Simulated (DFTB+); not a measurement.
## Single-point calculation, with input and output: CH₆ClNSn

CH₆ClNSn, SMILES [CH3][SnH]([NH2])[Cl], computed with GFN2-xTB, R-SCC, dispersion built in (DFTB+ 25.1).

The geometry comes from this level: GFN2-xTB.

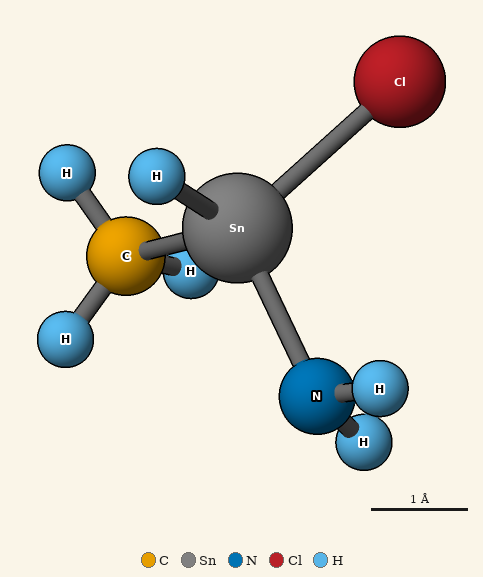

Figure 1. The input geometry (ball-and-stick view, seen at a tilt). Sticks mark near contacts.

Input (dftb_in.hsd):
```
# GFN2-XTB single point
Geometry = GenFormat {
  <<< "start.gen"
}

Hamiltonian = xTB {
  Method = "GFN2-xTB"
  Filling = Fermi {
    Temperature [K] = 10
  }
}

Options {
  WriteResultsTag = Yes
}

ParserOptions {
  ParserVersion = 14
}
```

File start.gen:
```
10 C
C Sn N Cl H
   1  1     -0.853970      1.447290     -0.007720
   2  2     -0.049570     -0.494960     -0.548740
   3  3      1.611080     -0.879160      0.553050
   4  4     -1.649040     -2.125710     -0.090420
   5  5     -1.606630      1.752610     -0.724660
   6  5     -1.305390      1.371980      0.975830
   7  5     -0.053580      2.176110      0.012420
   8  5      0.449450     -0.694810     -2.162230
   9  5      1.972560     -1.818480      0.444710
  10  5      1.485100     -0.734880      1.547770
```

Launch command:
```bash
dftb+ > dftb.out
```

The program's output:
```
|  DFTB+ development version (commit: a23bfb2)

Reading input file 'dftb_in.hsd'
Parser version: 14

--------------------------------------------------------------------------------

Processed input in HSD format written to 'dftb_pin.hsd'

Starting initialization...
--------------------------------------------------------------------------------
OpenMP threads:              1
Chosen random seed:          538264462
Current stacksize:           unlimited
Mode:                        Static calculation
Self consistent charges:     Yes
SCC-tolerance:                 0.100000E-04
Max. scc iterations:                    100
Shell resolved Hubbard:      Yes
Spin polarisation:           No
Nr. of up electrons:            13.000000
Nr. of down electrons:          13.000000
Periodic boundaries:         No
Electronic solver:           Relatively robust
Mixer:                       Broyden mixer
Mixing parameter:                  0.200000
Nr. of chrg. vec. in memory:            100
Max. SCC-cycles:                        100
tblite library version:      0.3.0
-> parametrization:          GFN2-xTB
-> repulsion:                Yes
-> dispersion:               Yes
-> halogen bonding:          No
-> electrostatics:           Yes
   -> isotropic:             Yes
   -> anisotropic:           Yes
   -> third-order:           Yes
Electronic temperature:              0.316682E-04 H      0.861734E-03 eV
Initial charges:             Set automatically (system chrg:   0.000E+00)
Included shells:             C:  s, p
                            Sn:  s, p, d
                             N:  s, p
                            Cl:  s, p, d
                             H:  s
Extra options:
                             Mulliken analysis

--------------------------------------------------------------------------------

***  Geometry step: 0

 iSCC Total electronic   Diff electronic      SCC error
    1   -0.14701251E+02    0.00000000E+00    0.11156806E+01
    2   -0.14860571E+02   -0.14701251E+02    0.49533995E+00
    3   -0.14869659E+02   -0.15931926E+00    0.46790178E+00
    4   -0.14868888E+02   -0.90879287E-02    0.37635389E+00
    5   -0.14863179E+02    0.77052287E-03    0.98512580E-01
    6   -0.14862868E+02    0.57092051E-02    0.74686981E-01
    7   -0.14862640E+02    0.31109229E-03    0.70891058E-01
    8   -0.14863520E+02    0.22725406E-03    0.24817791E-01
    9   -0.14863646E+02   -0.87942310E-03    0.11057431E-01
   10   -0.14863703E+02   -0.12645263E-03    0.44220762E-02
   11   -0.14863697E+02   -0.56822950E-04    0.23828842E-02
   12   -0.14863686E+02    0.61073001E-05    0.15010803E-02
   13   -0.14863675E+02    0.11534966E-04    0.60033783E-03
   14   -0.14863676E+02    0.10216641E-04    0.40954019E-03
   15   -0.14863682E+02   -0.11512801E-05    0.23961581E-03
   16   -0.14863682E+02   -0.53169505E-05    0.39420862E-04
   17   -0.14863682E+02    0.16932841E-06    0.24907775E-04
   18   -0.14863681E+02    0.71823044E-07    0.12742882E-04
   19   -0.14863681E+02    0.80451589E-07    0.75742452E-05

Total Energy:                      -14.7675807814 H         -401.8463 eV
Extrapolated to 0K:                -14.7675807814 H         -401.8463 eV
Total Mermin free energy:          -14.7675807814 H         -401.8463 eV
Force related energy:              -14.7675807814 H         -401.8463 eV

--------------------------------------------------------------------------------
--------------------------------------------------------------------------------
SCC                                    +       0.02 ( 89.2%)       0.04 ( 95.3%)
--------------------------------------------------------------------------------
Missing                                +       0.00 ( 10.8%)       0.00 (  4.7%)
Total                                  =       0.02 (100.0%)       0.04 (100.0%)
--------------------------------------------------------------------------------
```

File detailed.out:
```
Fermi distribution function

Calculation with static geometry

********************************************************************************
 iSCC Total electronic   Diff electronic      SCC error
   19   -0.14863681E+02    0.80451589E-07    0.75742452E-05
********************************************************************************

 Total charge:    -0.00000000

 Atomic gross charges (e)
 Atom           Charge
    1      -0.13672358
    2       0.27753813
    3      -0.39264444
    4      -0.24629444
    5       0.05508024
    6       0.06293062
    7       0.06060416
    8       0.00267485
    9       0.15854001
   10       0.15829445

Nr. of electrons (up):     26.00000000
Atom populations (up)
 Atom       Population
    1       4.13672358
    2       3.72246187
    3       5.39264444
    4       7.24629444
    5       0.94491976
    6       0.93706938
    7       0.93939584
    8       0.99732515
    9       0.84145999
   10       0.84170555

l-shell populations (up)
 Atom Sh.   l       Population
    1   1   0       1.07569656
    1   2   1       3.06102702
    2   1   0       1.84009504
    2   2   1       1.54101225
    2   3   2       0.34135459
    3   1   0       1.39001523
    3   2   1       4.00262921
    4   1   0       1.98526311
    4   2   1       5.26010325
    4   3   2       0.00092808
    5   1   0       0.94491976
    6   1   0       0.93706938
    7   1   0       0.93939584
    8   1   0       0.99732515
    9   1   0       0.84145999
   10   1   0       0.84170555

Orbital populations (up)
 Atom Sh.   l   m       Population  Label
    1   1   0   0       1.07569656  s
    1   2   1  -1       0.99978645  p_y
    1   2   1   0       1.03095900  p_z
    1   2   1   1       1.03028157  p_x
    2   1   0   0       1.84009504  s
    2   2   1  -1       0.49513061  p_y
    2   2   1   0       0.58153829  p_z
    2   2   1   1       0.46434334  p_x
    2   3   2  -2       0.08486529  d_xy
    2   3   2  -1       0.06106196  d_yz
    2   3   2   0       0.04917401  d_z2
    2   3   2   1       0.11249958  d_xz
    2   3   2   2       0.03375375  d_x2-y2
    3   1   0   0       1.39001523  s
    3   2   1  -1       1.35833514  p_y
    3   2   1   0       1.20215323  p_z
    3   2   1   1       1.44214084  p_x
    4   1   0   0       1.98526311  s
    4   2   1  -1       1.68976017  p_y
    4   2   1   0       1.86939969  p_z
    4   2   1   1       1.70094339  p_x
    4   3   2  -2       0.00030563  d_xy
    4   3   2  -1      -0.00008270  d_yz
    4   3   2   0      -0.00001449  d_z2
    4   3   2   1      -0.00035649  d_xz
    4   3   2   2       0.00107613  d_x2-y2
    5   1   0   0       0.94491976  s
    6   1   0   0       0.93706938  s
    7   1   0   0       0.93939584  s
    8   1   0   0       0.99732515  s
    9   1   0   0       0.84145999  s
   10   1   0   0       0.84170555  s

Fermi level:                        -0.3220818815 H           -8.7643 eV
Band energy:                       -14.2352301749 H         -387.3603 eV
TS:                                  0.0000000000 H            0.0000 eV
Band free energy (E-TS):           -14.2352301749 H         -387.3603 eV
Extrapolated E(0K):                -14.2352301749 H         -387.3603 eV
Input / Output electrons (q):     26.0000000000     26.0000000000

Energy H0:                         -14.8905528798 H         -405.1926 eV
Energy SCC:                          0.0268714774 H            0.7312 eV
Total Electronic energy:           -14.8636814024 H         -404.4613 eV
Repulsive energy:                    0.1019538624 H            2.7743 eV
Total energy:                      -14.7675807814 H         -401.8463 eV
Extrapolated to 0:                 -14.7675807814 H         -401.8463 eV
Total Mermin free energy:          -14.7675807814 H         -401.8463 eV
Force related energy:              -14.7675807814 H         -401.8463 eV

Non-constrained calculation

SCC converged

Dipole moment:    0.23811171    0.85169003    0.23068085 au
Dipole moment:    0.60521965    2.16478031    0.58633227 Debye
```

File band.out:
```
 KPT            1  SPIN            1  KWEIGHT    1.0000000000000000
     1    -28.2596  2.00000
     2    -21.6940  2.00000
     3    -16.3773  2.00000
     4    -16.0314  2.00000
     5    -13.9108  2.00000
     6    -13.5508  2.00000
     7    -13.5366  2.00000
     8    -12.6495  2.00000
     9    -12.1770  2.00000
    10    -11.9663  2.00000
    11    -11.4794  2.00000
    12    -11.3278  2.00000
    13    -10.7197  2.00000
    14     -6.8089  0.00000
    15     -3.0688  0.00000
    16     -2.8099  0.00000
    17     -2.2566  0.00000
    18     -0.3812  0.00000
    19     -0.2887  0.00000
    20      1.0624  0.00000
    21      1.0714  0.00000
    22      1.1530  0.00000
    23      1.2814  0.00000
    24      1.4140  0.00000
    25      2.1656  0.00000
    26      3.8363  0.00000
    27      4.6573  0.00000
    28      5.0607  0.00000
    29      5.5924  0.00000
    30     13.0848  0.00000
    31     17.5894  0.00000
    32     18.9789  0.00000
```

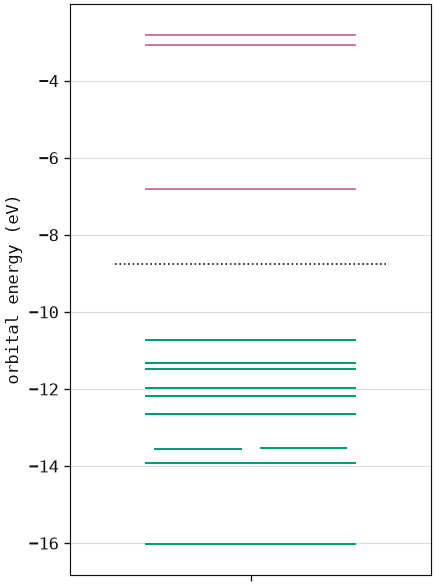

Figure 2. Orbital energies near the frontier; the dotted line parts filled from empty levels, and levels within 0.02 eV of each other stand side by side. Highest filled −10.72 eV, lowest empty −6.81 eV, 3.91 eV apart.

Results in brief:

| quantity | value |
| --- | --- |
| outcome | converged |
| Mermin free energy | −14.767581 hartree |
| basis functions | 32 |
| HOMO | −10.72 eV |
| LUMO | −6.81 eV |
| dipole moment | 2.32 D |
| hardware | 1 thread of Intel Xeon @ 2.50GHz (Skylake/Cascade Lake), 32 GiB of memory available, shared host |
| peak memory | 0.073 GiB |

Notes:

Settings noted for this run: electronic_temperature.

Run time: the DFTB+ run behind this (10 atoms in its input) took 0.1 s of wall time on one thread of Intel Xeon Platinum 8259CL (Skylake/Cascade Lake). The machine was shared with other jobs.
